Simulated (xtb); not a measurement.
## Energy and gradient calculation, with input and output: CH3ClF2Ge

System: CH3ClF2Ge, SMILES F[CH2][GeH]([F])[Cl].
Method: GFN2-xTB (xtb 6.7.1).

The geometry comes from this level: GFN2-xTB.

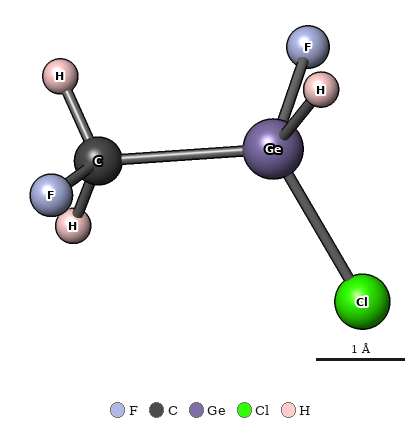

Figure 1. The input geometry (ball-and-stick view, seen at a tilt). Sticks mark near contacts.

Input file (mol.json):
```
{
 "schema_name": "qcschema_molecule",
 "schema_version": 2,
 "symbols": [
  "F",
  "C",
  "Ge",
  "F",
  "Cl",
  "H",
  "H",
  "H"
 ],
 "geometry": [
  -0.23455281,
  0.85442077,
  3.76015815,
  1.10694487,
  0.80415406,
  1.54460544,
  -1.01744744,
  -0.78642842,
  -1.18289296,
  1.30789835,
  -1.95312644,
  -3.27485758,
  -3.13299584,
  1.79489967,
  -3.28290781,
  2.81729819,
  -0.30035307,
  1.88012632,
  1.61053799,
  2.75214044,
  1.07687933,
  -2.45768331,
  -3.1657259,
  -0.52112977
 ],
 "molecular_charge": 0,
 "molecular_multiplicity": 1
}
```

Run on 1 thread of Intel Xeon (Sapphire Rapids), 192 GiB of memory available, shared host.

Launch command:
```bash
xtb mol.json --grad --gfn 2 -v -P 1 | tee run.log
```

The program's output:
```
* xtb version 6.7.1
$$$$$$$$$$$$$$$$$$$$$$$$$$$$$$$$$$$$$$$$$$$$$$$$$$$$$$$$$$$$$$$$$$$$$$$$
 CONSTRAINTS & SCANS: DEBUG SECTION
$$$$$$$$$$$$$$$$$$$$$$$$$$$$$$$$$$$$$$$$$$$$$$$$$$$$$$$$$$$$$$$$$$$$$$$$
   ID    Z sym.   atoms
    1    9 F      1, 4
    2    6 C      2
    3   32 Ge     3
    4   17 Cl     5
    5    1 H      6-8
$$$$$$$$$$$$$$$$$$$$$$$$$$$$$$$$$$$$$$$$$$$$$$$$$$$$$$$$$$$$$$$$$$$$$$$$

           -------------------------------------------------
          |                Calculation Setup                |
           -------------------------------------------------

          program call               : xtb mol.json --grad --gfn 2 -v -P 1
          coordinate file            : mol.json
          xtbhome directory          : .
          path for xtb               : [file]
          xcontrol input file        : mol.json
          omp threads                :                     1

           -------------------------------------------------
          |                 G F N 2 - x T B                 |
           -------------------------------------------------

      * Hamiltonian:
        H0-scaling (s, p, d)           1.850000    2.230000    2.230000
        zeta-weighting                 0.500000
      * Dispersion:
        s8                             2.700000
        a1                             0.520000
        a2                             5.000000
        s9                             5.000000
      * Repulsion:
        kExp                           1.500000    1.000000
        rExp                           1.000000
      * Coulomb:
        alpha                          2.000000
        third order                    shell-resolved
        anisotropic                    true
        a3                             3.000000
        a5                             4.000000
        cn-shift                       1.200000
        cn-exp                         4.000000
        max-rad                        5.000000

          ...................................................
          :                      SETUP                      :
          :.................................................:
          :  # basis functions                  35          :
          :  # atomic orbitals                  33          :
          :  # shells                           15          :
          :  # electrons                        32          :
          :  max. iterations                   250          :
          :  Hamiltonian                  GFN2-xTB          :
          :  restarted?                      false          :
          :  GBSA solvation                  false          :
          :  PC potential                    false          :
          :  electronic temp.          300.0000000     K    :
          :  accuracy                    1.0000000          :
          :  -> integral cutoff          0.2500000E+02      :
          :  -> integral neglect         0.1000000E-07      :
          :  -> SCF convergence          0.1000000E-05 Eh   :
          :  -> wf. convergence          0.1000000E-03 e    :
          :  Broyden damping             0.4000000          :
          :  net charge                          0          :
          :  unpaired electrons                  0          :
          ...................................................

 iter      E             dE          RMSdq      gap      omega  full diag
   1    -19.3993932 -0.193994E+02  0.718E+00    5.42       0.0  T
   2    -19.3005592  0.988340E-01  0.892E+00    7.72       1.0  T
   3    -19.7443517 -0.443793E+00  0.354E+00    6.64       1.0  T
   4    -19.7512616 -0.690987E-02  0.698E-01    6.59       1.0  T
   5    -19.7532741 -0.201252E-02  0.371E-01    6.49       1.0  T
   6    -19.7536679 -0.393755E-03  0.154E-01    6.51       1.0  T
   7    -19.7536996 -0.317396E-04  0.585E-02    6.52       1.0  T
   8    -19.7537028 -0.314897E-05  0.227E-02    6.52       1.6  T
   9    -19.7537026  0.135668E-06  0.167E-02    6.52       2.1  T
  10    -19.7537042 -0.155618E-05  0.406E-03    6.52       8.7  T
  11    -19.7537042 -0.113230E-07  0.169E-03    6.52      21.0  T
  12    -19.7537042 -0.267136E-08  0.415E-04    6.52      85.1  T
  13    -19.7537042 -0.882849E-09  0.217E-04    6.52     162.8  T

   *** convergence criteria satisfied after 13 iterations ***

         #    Occupation            Energy/Eh            Energy/eV
      -------------------------------------------------------------
         1        2.0000           -1.0714547             -29.1558
       ...           ...                  ...                  ...
        10        2.0000           -0.5082859             -13.8312
        11        2.0000           -0.5007824             -13.6270
        12        2.0000           -0.4827848             -13.1372
        13        2.0000           -0.4754750             -12.9383
        14        2.0000           -0.4678845             -12.7318
        15        2.0000           -0.4599809             -12.5167
        16        2.0000           -0.4428520             -12.0506 (HOMO)
        17                         -0.2031084              -5.5269 (LUMO)
        18                         -0.1440597              -3.9201
        19                         -0.1128739              -3.0715
        20                         -0.0711832              -1.9370
        21                         -0.0051996              -0.1415
       ...                                ...                  ...
        33                          1.1091416              30.1813
      -------------------------------------------------------------
                  HL-Gap            0.2397436 Eh            6.5238 eV
             Fermi-level           -0.3229802 Eh           -8.7887 eV

 SCC (total)                   0 d,  0 h,  0 min,  0.011 sec
 SCC setup                      ...        0 min,  0.000 sec (  1.150%)
 Dispersion                     ...        0 min,  0.000 sec (  0.458%)
 classical contributions        ...        0 min,  0.000 sec (  0.200%)
 integral evaluation            ...        0 min,  0.002 sec ( 15.389%)
 iterations                     ...        0 min,  0.006 sec ( 56.385%)
 molecular gradient             ...        0 min,  0.003 sec ( 25.155%)
 printout                       ...        0 min,  0.000 sec (  1.142%)

         :::::::::::::::::::::::::::::::::::::::::::::::::::::
         ::                     SUMMARY                     ::
         :::::::::::::::::::::::::::::::::::::::::::::::::::::
         :: total energy             -19.696001773268 Eh    ::
         :: gradient norm              0.000475252914 Eh/a0 ::
         :: HOMO-LUMO gap              6.523755170445 eV    ::
         ::.................................................::
         :: HOMO orbital eigv.       -12.050615655559 eV    ::
         :: LUMO orbital eigv.        -5.526860485114 eV    ::
         ::.................................................::
         :: SCC energy               -19.753700411113 Eh    ::
         :: -> isotropic ES            0.018842835195 Eh    ::
         :: -> anisotropic ES          0.000287518183 Eh    ::
         :: -> anisotropic XC         -0.003313100328 Eh    ::
         :: -> dispersion             -0.004502128881 Eh    ::
         :: repulsion energy           0.057698637845 Eh    ::
         :: add. restraining           0.000000000000 Eh    ::
         :: total charge               0.000000000000 e     ::
         ::.................................................::
         :: atomisation energy         1.520477131975 Eh    ::
         :::::::::::::::::::::::::::::::::::::::::::::::::::::

           -------------------------------------------------
          |                Property Printout                |
           -------------------------------------------------

    * Orbital Energies and Occupations

         #    Occupation            Energy/Eh            Energy/eV
      -------------------------------------------------------------
         1        2.0000           -1.0714547             -29.1558
       ...           ...                  ...                  ...
         4        2.0000           -0.6695447             -18.2192
         5        2.0000           -0.6261649             -17.0388
         6        2.0000           -0.5659397             -15.4000
         7        2.0000           -0.5646305             -15.3644
         8        2.0000           -0.5388234             -14.6621
         9        2.0000           -0.5090087             -13.8508
        10        2.0000           -0.5082859             -13.8312
        11        2.0000           -0.5007824             -13.6270
        12        2.0000           -0.4827848             -13.1372
        13        2.0000           -0.4754750             -12.9383
        14        2.0000           -0.4678845             -12.7318
        15        2.0000           -0.4599809             -12.5167
        16        2.0000           -0.4428520             -12.0506 (HOMO)
        17                         -0.2031084              -5.5269 (LUMO)
        18                         -0.1440597              -3.9201
        19                         -0.1128739              -3.0715
        20                         -0.0711832              -1.9370
        21                         -0.0051996              -0.1415
        22                         -0.0039915              -0.1086
        23                          0.0003071               0.0084
        24                          0.0020288               0.0552
        25                          0.0267991               0.7292
        26                          0.0476394               1.2963
        27                          0.0883401               2.4039
       ...                                ...                  ...
        33                          1.1091416              30.1813
      -------------------------------------------------------------
                  HL-Gap            0.2397436 Eh            6.5238 eV
             Fermi-level           -0.3229802 Eh           -8.7887 eV

     #   Z          covCN         q      C6AA      α(0)
     1   9 F        0.793    -0.230    11.554     4.015
     2   6 C        3.509     0.057    21.044     6.787
     3  32 Ge       3.354     0.312   175.967    24.352
     4   9 F        0.714    -0.284    12.153     4.117
     5  17 Cl       0.818    -0.081   101.576    15.418
     6   1 H        0.924     0.086     1.920     2.167
     7   1 H        0.924     0.080     1.977     2.199
     8   1 H        0.935     0.060     2.192     2.315

 Mol. C6AA /au·bohr⁶  :       1495.346054
 Mol. C8AA /au·bohr⁸  :      66559.058597
 Mol. α(0) /au        :         61.369354

Wiberg/Mayer (AO) data.
largest (>0.10) Wiberg bond orders for each atom

 ---------------------------------------------------------------------------
     #   Z sym  total        # sym  WBO       # sym  WBO       # sym  WBO
 ---------------------------------------------------------------------------
     1   9 F    1.055 --     2 C    0.948
     2   6 C    3.881 --     6 H    0.956     7 H    0.954     1 F    0.948
                             3 Ge   0.790     8 H    0.107
     3  32 Ge   3.946 --     5 Cl   1.231     4 F    1.060     2 C    0.790
                             8 H    0.759
     4   9 F    1.203 --     3 Ge   1.060
     5  17 Cl   1.451 --     3 Ge   1.231
     6   1 H    0.993 --     2 C    0.956
     7   1 H    0.994 --     2 C    0.954
     8   1 H    0.996 --     3 Ge   0.759     2 C    0.107
 ---------------------------------------------------------------------------

Topologies differ in total number of bonds
Writing topology from bond orders to xtbtopo.mol

molecular dipole:
                 x           y           z       tot (Debye)
 q only:       -0.096       0.018       0.266
   full:       -0.028       0.109       0.323       0.868
molecular quadrupole (traceless):
                xx          xy          yy          xz          yz          zz
 q only:        3.482       3.420       2.856       2.601      -2.149      -6.338
  q+dip:        3.642       4.086       4.227       4.200      -3.231      -7.869
   full:        3.779       4.287       3.465       3.882      -2.761      -7.244

           -------------------------------------------------
          | TOTAL ENERGY              -19.696001773268 Eh   |
          | GRADIENT NORM               0.000475252914 Eh/α |
          | HOMO-LUMO GAP               6.523755170445 eV   |
           -------------------------------------------------

------------------------------------------------------------------------
 unit  open   action     filename
   10 false : read       mol.json
   10 false : read       mol.json
   10 false : read       mol.json
   10 false : read       [file]
   10 false : written    energy
   11 false : written    gradient
   10 false : written    mol.engrad
   10 false : written    charges
   10 false : written    wbo
   10 false : written    xtbtopo.mol
   10 false : written    xtbrestart

------------------------------------------------------------------------
------------------------------------------------------------------------
 total:
 *  cpu-time:     0 d,  0 h,  0 min,  0.027 sec
 * ratio c/w:     0.971 speedup
 SCF:
 *  cpu-time:     0 d,  0 h,  0 min,  0.011 sec
 * ratio c/w:     1.000 speedup
```

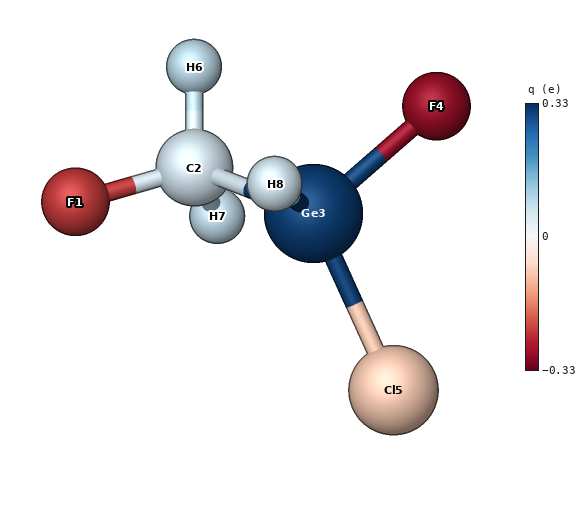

Figure 2. Mulliken charges, as the colour of each atom (ball-and-stick view, seen at a tilt; atoms are numbered from 1 in the order of the input). By element: F −0.28 to −0.23, C +0.06, Ge +0.31, Cl −0.08 and H +0.06 to +0.09 e.

Results in brief:

| quantity | value |
| --- | --- |
| outcome | converged |
| electrons treated | 32 |
| total energy | −19.696002 hartree |
| dispersion energy | −0.004502 hartree |
| basis functions | 35 |
| largest force | 0.012 eV/Å |
| HOMO | −12.05 eV |
| LUMO | −5.53 eV |
| dipole moment | 0.87 D |
| peak memory | 0.071 GiB |
